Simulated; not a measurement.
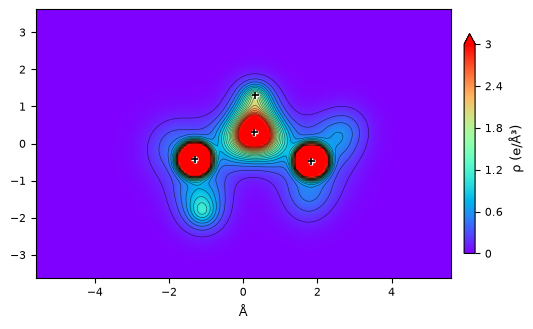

The total electron density on a plane through atoms (crosses mark nuclei in the plane).

Computed with isolated molecule in a Gaussian basis; Kohn-Sham density functional theory, functional PBE0.

Candidates:
A. CH3AlFSi (doublet)
B. ClH8NSi3
C. CH3AlGaO (charge +1)

### Which system is this?

Candidate B: ClH8NSi3 on the plane of atoms Si4, N2 and Si5, which holds N, Si and H. Si–N (1.72 Å): the density is about 1.1 e/Å³ at the midpoint. N–H (1.02 Å): ρ at the midpoint is about 2.7 e/Å³.

Run times: 3 timed runs behind this (inputs of 7 to 13 atoms) took 6.3 to 26 s of wall time each, on 1 to 2 threads of Intel Xeon Platinum 8259CL (Skylake/Cascade Lake). The hosts were shared with other jobs. The program was a development build.
